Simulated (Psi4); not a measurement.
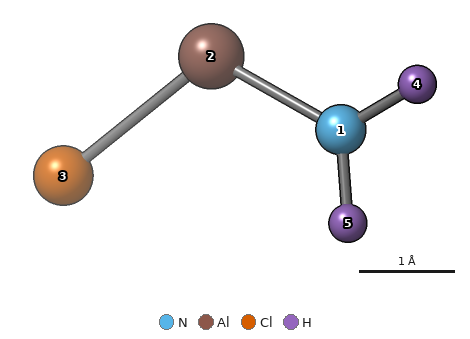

*The structure (ball-and-stick view, seen at a tilt; atoms are numbered from 1 in the order of the input). Sticks mark near contacts.*

**Run report: AlNH2Cl, single-point calculation**

- system: AlNH2Cl, multiplicity 2
- method: MP2/cc-pVQZ, UHF (Psi4 1.11)

The geometry comes from this level: PBE0-D4/def2-TZVP.

## The input (calc.in)
```
memory 1.6 GB

molecule mol {
  0 2
  N     -1.03821553     0.87248655    -0.43841646
  Al     0.76080374    -0.55104414     1.98251168
  Cl     3.60370772    -3.11748119     0.83299128
  H     -2.44454971     2.12272936    -0.15779213
  H     -0.78725990     0.53422558    -2.29771799
  units au
  symmetry c1
}

set {
  basis           cc-pVQZ
  reference       uhf
  puream          true
  scf_type        df
  num_frozen_docc 0
  maxiter         100
}

E = energy('mp2')
```

Launched with:
```bash
psi4 calc.in calc.out -n 1
```

## Output
```
Psi4 1.11 release

   => Loading Basis Set <=

    Name: CC-PVQZ
    Role: ORBITAL
    Keyword: BASIS

         ---------------------------------------------------------
                                   SCF
                              UHF Reference
                        1 Threads,   1525 MiB Core
         ---------------------------------------------------------

  ==> Geometry <==

    Molecular point group: c1
    Full point group: C1

    Geometry (in Bohr), charge = 0, multiplicity = 2:

       Center              X                  Y                   Z               Mass
    ------------   -----------------  -----------------  -----------------  -----------------
         N           -2.689508760748     2.270315925759    -1.387587957832    14.003074004430
         AL          -0.890489490748     0.846785235759     1.033340182168    26.981538530000
         CL           1.952414489252    -1.719651814241    -0.116180217832    34.968852682000
         H           -4.095842940748     3.520558735759    -1.106963627832     1.007825032230
         H           -2.438553130748     1.932054955759    -3.246889487832     1.007825032230

  Running in c1 symmetry.

  Rotational constants: A =      0.93283  B =      0.12195  C =      0.10785 [cm^-1]
  Rotational constants: A =  27965.66065  B =   3655.97428  C =   3233.28432 [MHz]
  Nuclear repulsion =  119.524169408045751

  Charge       = 0
  Multiplicity = 2
  Electrons    = 39
  Nalpha       = 20
  Nbeta        = 19

  ==> Algorithm <==

  SCF Algorithm Type is DF.
  DIIS enabled.
  MOM disabled.
  Fractional occupation disabled.
  Guess Type is SAD.
  Energy threshold   = 1.00e-08
  Density threshold  = 1.00e-08
  Integral threshold = 1.00e-12

  ==> Primary Basis <==

  Basis Set: CC-PVQZ
    Blend: CC-PVQZ
    Number of shells: 69
    Number of basis functions: 233
    Number of Cartesian functions: 288
    Spherical Harmonics?: true
    Max angular momentum: 4

   => Loading Basis Set <=

    Name: (CC-PVQZ AUX)
    Role: JKFIT
    Keyword: DF_BASIS_SCF

  ==> Integral Setup <==

  DFHelper Memory: AOs need 0.212 GiB; user supplied 1.118 GiB.
  SCF_SUBTYPE=INCORE selected. In-core MEM_DF algorithm will be used.
  Using in-core AOs.

  ==> MemDFJK: Density-Fitted J/K Matrices <==

    J tasked:                   Yes
    K tasked:                   Yes
    wK tasked:                   No
    Memory [MiB]:              1144
    Algorithm:                 Core
    Schwarz Cutoff:           1E-12
    Mask sparsity (%):       3.7687
    Fitting Condition:        1E-10

   => Auxiliary Basis Set <=

  Basis Set: (CC-PVQZ AUX)
    Blend: CC-PVQZ-JKFIT
    Number of shells: 134
    Number of basis functions: 504
    Number of Cartesian functions: 656
    Spherical Harmonics?: true
    Max angular momentum: 5

  Minimum eigenvalue in the overlap matrix is 7.0184713490E-05.
  Reciprocal condition number of the overlap matrix is 9.3275425710E-06.
    Using symmetric orthogonalization.

  ==> Pre-Iterations <==

  SCF Guess: Superposition of Atomic Densities via on-the-fly atomic UHF (no occupation information).

   -------------------------
    Irrep   Nso     Nmo
   -------------------------
     A        233     233
   -------------------------
    Total     233     233
   -------------------------

  ==> Iterations <==

                           Total Energy        Delta E     RMS |[F,P]|

   @DF-UHF iter SAD:  -756.33714855889320   -7.56337e+02   0.00000e+00
   @DF-UHF iter   1:  -757.03479375025086   -6.97645e-01   2.44239e-03 DIIS/ADIIS
   @DF-UHF iter   2:  -757.13128206344675   -9.64883e-02   1.52266e-03 DIIS/ADIIS
   @DF-UHF iter   3:  -757.18271302961216   -5.14310e-02   1.58258e-04 DIIS/ADIIS
   @DF-UHF iter   4:  -757.18432032270107   -1.60729e-03   5.74190e-05 DIIS
   @DF-UHF iter   5:  -757.18455442318259   -2.34100e-04   1.63067e-05 DIIS
   @DF-UHF iter   6:  -757.18458827473739   -3.38516e-05   5.48554e-06 DIIS
   @DF-UHF iter   7:  -757.18459225965057   -3.98491e-06   1.97770e-06 DIIS
   @DF-UHF iter   8:  -757.18459271699840   -4.57348e-07   7.07347e-07 DIIS
   @DF-UHF iter   9:  -757.18459276075578   -4.37574e-08   2.76157e-07 DIIS
   @DF-UHF iter  10:  -757.18459276846988   -7.71411e-09   9.82333e-08 DIIS
   @DF-UHF iter  11:  -757.18459276975864   -1.28875e-09   4.68797e-08 DIIS
   @DF-UHF iter  12:  -757.18459277012767   -3.69027e-10   2.40075e-08 DIIS
   @DF-UHF iter  13:  -757.18459277024351   -1.15847e-10   8.26537e-09 DIIS
  Energy and wave function converged.

  ==> Post-Iterations <==

   @Spin Contamination Metric:   2.803472295E-03
   @S^2 Expected:                7.500000000E-01
   @S^2 Observed:                7.528034723E-01
   @S   Expected:                5.000000000E-01
   @S   Observed:                5.000000000E-01

    Orbital Energies [Eh]
    ---------------------

    Alpha Occupied:

       1A   -104.809105     2A    -58.504606     3A    -15.535660
       4A    -10.536524     5A     -8.004431     6A     -8.002114
       7A     -8.002012     8A     -4.919348     9A     -3.234355
      10A     -3.231223    11A     -3.229315    12A     -1.121333
      13A     -1.069043    14A     -0.652546    15A     -0.613979
      16A     -0.524635    17A     -0.462678    18A     -0.461287
      19A     -0.409743    20A     -0.325623

    Alpha Virtual:

      21A      0.049268    22A      0.085115    23A      0.096857
      24A      0.129391    25A      0.162692    26A      0.168606
      27A      0.178316    28A      0.207092    29A      0.224356
      30A      0.226895    31A      0.256170    32A      0.259472
      33A      0.276875    34A      0.321828    35A      0.365629
      36A      0.389526    37A      0.405087    38A      0.454072
      39A      0.486197    40A      0.504155    41A      0.521210
      42A      0.530320    43A      0.541841    44A      0.549949
      45A      0.561107    46A      0.581495    47A      0.598187
      48A      0.617875    49A      0.629397    50A      0.638657
      51A      0.654238    52A      0.660332    53A      0.678857
      54A      0.696795    55A      0.717576    56A      0.723797
      57A      0.771475    58A      0.788502    59A      0.801232
      60A      0.816196    61A      0.875132    62A      0.890970
      63A      0.905604    64A      0.976137    65A      1.004803
      66A      1.005749    67A      1.075365    68A      1.093224
      69A      1.180269    70A      1.205212    71A      1.237995
      72A      1.255264    73A      1.320706    74A      1.325891
      75A      1.356903    76A      1.472724    77A      1.498106
      78A      1.506030    79A      1.517822    80A      1.541557
      81A      1.558847    82A      1.559998    83A      1.568452
      84A      1.598536    85A      1.606684    86A      1.641723
      87A      1.669806    88A      1.677222    89A      1.699454
      90A      1.729334    91A      1.731238    92A      1.752397
      93A      1.776042    94A      1.798745    95A      1.801768
      96A      1.808776    97A      1.834630    98A      1.847975
      99A      1.857551   100A      1.870212   101A      1.925411
     102A      1.972600   103A      2.010150   104A      2.046366
     105A      2.054664   106A      2.073876   107A      2.159086
     108A      2.190100   109A      2.204818   110A      2.270971
     111A      2.305600   112A      2.339907   113A      2.380580
     114A      2.410131   115A      2.434886   116A      2.530178
     117A      2.559864   118A      2.616519   119A      2.617654
     120A      2.666859   121A      2.691971   122A      2.718791
     123A      2.737594   124A      2.820896   125A      2.852382
     126A      2.909387   127A      2.963172   128A      3.002843
     129A      3.052174   130A      3.070074   131A      3.122516
     132A      3.248055   133A      3.321769   134A      3.355686
     135A      3.374504   136A      3.446490   137A      3.564367
     138A      3.727386   139A      3.817448   140A      3.947922
     141A      3.958025   142A      3.960139   143A      3.985152
     144A      3.996513   145A      4.078374   146A      4.092445
     147A      4.121033   148A      4.122718   149A      4.151568
     150A      4.167640   151A      4.187110   152A      4.203002
     153A      4.223657   154A      4.321216   155A      4.337150
     156A      4.337796   157A      4.350095   158A      4.366528
     159A      4.376937   160A      4.474821   161A      4.527952
     162A      4.533757   163A      4.576284   164A      4.754351
     165A      4.790559   166A      4.865379   167A      4.921225
     168A      5.044166   169A      6.073316   170A      6.092186
     171A      6.173149   172A      6.209304   173A      6.210707
     174A      6.257557   175A      6.383964   176A      6.654148
     177A      6.746258   178A      6.818751   179A      6.941384
     180A      6.987659   181A      7.107632   182A      7.235678
     183A      7.283141   184A      7.442160   185A      7.486630
     186A      7.640581   187A      7.648243   188A      7.711052
     189A      7.869597   190A      7.895926   191A      7.984282
     192A      8.100427   193A      8.190289   194A      8.200322
     195A      8.221340   196A      8.339557   197A      8.371529
     198A      8.390505   199A      8.396520   200A      8.506228
     201A      8.535269   202A      8.557824   203A      8.651289
     204A      8.708139   205A      8.890275   206A      8.939309
     207A      8.958359   208A      9.021262   209A      9.067526
     210A      9.129702   211A      9.379879   212A      9.446719
     213A      9.504675   214A      9.664980   215A      9.686474
     216A      9.869384   217A     10.069007   218A     10.133835
     219A     10.230440   220A     10.571199   221A     10.663961
     222A     11.401225   223A     11.882739   224A     12.026110
     225A     12.171322   226A     12.199797   227A     12.206973
     228A     12.726944   229A     13.005375   230A     13.813654
     231A     14.792461   232A     23.536412   233A     33.929518

    Beta Occupied:

       1A   -104.808075     2A    -58.499274     3A    -15.533204
       4A    -10.535342     5A     -8.001618     6A     -8.001578
       7A     -8.000346     8A     -4.909008     9A     -3.227089
      10A     -3.225794    11A     -3.220255    12A     -1.115783
      13A     -1.060919    14A     -0.649692    15A     -0.591901
      16A     -0.506754    17A     -0.461350    18A     -0.455036
      19A     -0.411384

    Beta Virtual:

      20A      0.022400    21A      0.078141    22A      0.096254
      23A      0.106048    24A      0.164240    25A      0.176831
      26A      0.189019    27A      0.191992    28A      0.219875
      29A      0.232260    30A      0.246547    31A      0.263609
      32A      0.266129    33A      0.290096    34A      0.332316
      35A      0.378494    36A      0.393485    37A      0.415685
      38A      0.457351    39A      0.491692    40A      0.510075
      41A      0.533229    42A      0.536084    43A      0.545570
      44A      0.557280    45A      0.568609    46A      0.601839
      47A      0.603484    48A      0.640333    49A      0.642703
      50A      0.653695    51A      0.671207    52A      0.673292
      53A      0.685890    54A      0.724861    55A      0.726490
      56A      0.733742    57A      0.786035    58A      0.798390
      59A      0.804823    60A      0.828621    61A      0.880301
      62A      0.898129    63A      0.912811    64A      0.987201
      65A      1.008728    66A      1.011691    67A      1.081588
      68A      1.106825    69A      1.188826    70A      1.208609
      71A      1.244773    72A      1.257142    73A      1.323639
      74A      1.329349    75A      1.361159    76A      1.478128
      77A      1.502828    78A      1.511820    79A      1.527254
      80A      1.545368    81A      1.566079    82A      1.566711
      83A      1.572672    84A      1.603133    85A      1.615597
      86A      1.646657    87A      1.676148    88A      1.679765
      89A      1.707517    90A      1.735415    91A      1.747034
      92A      1.760544    93A      1.783694    94A      1.812649
      95A      1.817277    96A      1.819511    97A      1.844314
      98A      1.859560    99A      1.866294   100A      1.875641
     101A      1.939605   102A      1.981192   103A      2.015640
     104A      2.050437   105A      2.061248   106A      2.081301
     107A      2.166208   108A      2.198882   109A      2.209813
     110A      2.272652   111A      2.310293   112A      2.343992
     113A      2.382104   114A      2.411201   115A      2.438069
     116A      2.533156   117A      2.561408   118A      2.617183
     119A      2.620732   120A      2.669417   121A      2.697292
     122A      2.720158   123A      2.738620   124A      2.822237
     125A      2.855097   126A      2.909908   127A      2.966258
     128A      3.003615   129A      3.053376   130A      3.071938
     131A      3.123961   132A      3.248734   133A      3.323992
     134A      3.358322   135A      3.376625   136A      3.448808
     137A      3.567031   138A      3.728824   139A      3.819833
     140A      3.948658   141A      3.958213   142A      3.960757
     143A      3.986421   144A      3.997525   145A      4.080434
     146A      4.094525   147A      4.123045   148A      4.124574
     149A      4.154108   150A      4.169334   151A      4.189019
     152A      4.203603   153A      4.224398   154A      4.321797
     155A      4.338672   156A      4.339581   157A      4.350978
     158A      4.367946   159A      4.377930   160A      4.476788
     161A      4.529573   162A      4.535930   163A      4.578127
     164A      4.755829   165A      4.793004   166A      4.867396
     167A      4.922660   168A      5.045442   169A      6.073677
     170A      6.092732   171A      6.173752   172A      6.209923
     173A      6.210997   174A      6.258848   175A      6.384280
     176A      6.659222   177A      6.747354   178A      6.820712
     179A      6.941646   180A      6.995288   181A      7.110442
     182A      7.236286   183A      7.283643   184A      7.442732
     185A      7.487450   186A      7.641195   187A      7.648523
     188A      7.711464   189A      7.870133   190A      7.896692
     191A      7.984831   192A      8.102142   193A      8.190598
     194A      8.201572   195A      8.222118   196A      8.339859
     197A      8.372249   198A      8.391917   199A      8.397409
     200A      8.507469   201A      8.536283   202A      8.558230
     203A      8.652503   204A      8.711739   205A      8.891144
     206A      8.940760   207A      8.959447   208A      9.021918
     209A      9.068375   210A      9.131260   211A      9.380651
     212A      9.449588   213A      9.505720   214A      9.667589
     215A      9.687221   216A      9.870781   217A     10.070076
     218A     10.133664   219A     10.231971   220A     10.572534
     221A     10.664551   222A     11.409422   223A     11.884409
     224A     12.026538   225A     12.172817   226A     12.200430
     227A     12.207451   228A     12.728469   229A     13.008743
     230A     13.815024   231A     14.793133   232A     23.537686
     233A     33.931222

    Final Occupation by Irrep:
              A
    DOCC [    19 ]
    SOCC [     1 ]
    NA   [    20 ]
    NB   [    19 ]

  @DF-UHF Final Energy:  -757.18459277024351

   => Energetics <=

    Nuclear Repulsion Energy =            119.5241694080457506
    One-Electron Energy =               -1286.5535616070117158
    Two-Electron Energy =                 409.8447994287224674
    Total Energy =                       -757.1845927702435119

  UHF NO Occupations:
  HONO-2 :   18  A 1.9994667
  HONO-1 :   19  A 1.9993490
  HONO-0 :   20  A 1.0000000
  LUNO+0 :   21  A 0.0006510
  LUNO+1 :   22  A 0.0005333
  LUNO+2 :   23  A 0.0001464
  LUNO+3 :   24  A 0.0000215

Computation Completed

Properties will be evaluated at   0.000000,   0.000000,   0.000000 [a0]

Properties computed using the SCF density matrix

 Multipole Moments:

 ------------------------------------------------------------------------------------
     Multipole            Electronic (a.u.)      Nuclear  (a.u.)        Total (a.u.)
 ------------------------------------------------------------------------------------

 L = 1.  Multiply by 2.5417464519 to convert [e a0] to [Debye]
 Dipole X            :          3.0451593           -3.7462745           -0.7011152
 Dipole Y            :         -2.5026490            3.1189524            0.6163034
 Dipole Z            :          2.6336308           -2.6086102            0.0250207
 Magnitude           :                                                    0.9338193

 ------------------------------------------------------------------------------------

	total time  =          5 seconds =       0.08 minutes

  //>>>>>>>>>>>>>>>>>>>>>>>>>>>>>>>>>>>//
  //               DFMP2               //
  //<<<<<<<<<<<<<<<<<<<<<<<<<<<<<<<<<<<//

   => Loading Basis Set <=

    Name: (CC-PVQZ AUX)
    Role: RIFIT
    Keyword: DF_BASIS_MP2

	 --------------------------------------------------------
	                          DF-MP2
	      2nd-Order Density-Fitted Moller-Plesset Theory
	              UMP2 Wavefunction,   1 Threads

	 --------------------------------------------------------

	 --------------------------------------------------------
	                 NBF =   233, NAUX =   558
	 --------------------------------------------------------
	   CLASS    FOCC     OCC    AOCC    AVIR     VIR    FVIR
	   ALPHA       0      20      20     213     213       0
	    BETA       0      19      19     214     214       0
	 --------------------------------------------------------

	-----------------------------------------------------------
	 ==================> DF-MP2 Energies <====================
	-----------------------------------------------------------
	 Reference Energy          =    -757.1845927702435119 [Eh]
	 Singles Energy            =      -0.0000000000000000 [Eh]
	 Same-Spin Energy          =      -0.1543769874074819 [Eh]
	 Opposite-Spin Energy      =      -0.4780137810565266 [Eh]
	 Correlation Energy        =      -0.6323907684640085 [Eh]
	 Total Energy              =    -757.8169835387075182 [Eh]
	-----------------------------------------------------------
	 ================> DF-SCS-MP2 Energies <==================
	-----------------------------------------------------------
	 SCS Same-Spin Scale       =       0.3333333333333333 [-]
	 SCS Opposite-Spin Scale   =       1.2000000000000000 [-]
	 SCS Same-Spin Energy      =      -0.0514589958024940 [Eh]
	 SCS Opposite-Spin Energy  =      -0.5736165372678319 [Eh]
	 SCS Correlation Energy    =      -0.6250755330703259 [Eh]
	 SCS Total Energy          =    -757.8096683033138561 [Eh]
	-----------------------------------------------------------

	total time  =          1 seconds =       0.02 minutes

    Psi4 run time: 0:00:06.31
```

## Results in brief

| quantity | value |
| --- | --- |
| outcome | converged |
| total energy | −757.816984 hartree |
| SCF energy | −757.184593 hartree |
| MP2 energy | −757.816984 hartree |
| correlation energy | −0.632391 hartree |
| basis functions | 233 |
| ⟨S²⟩ | 0.753 |
| hardware | 1 thread of Intel Xeon (Granite Rapids), 12 GiB of memory available, shared host |
| wall time | 7.2 s |
| peak memory | 0.55 GiB |
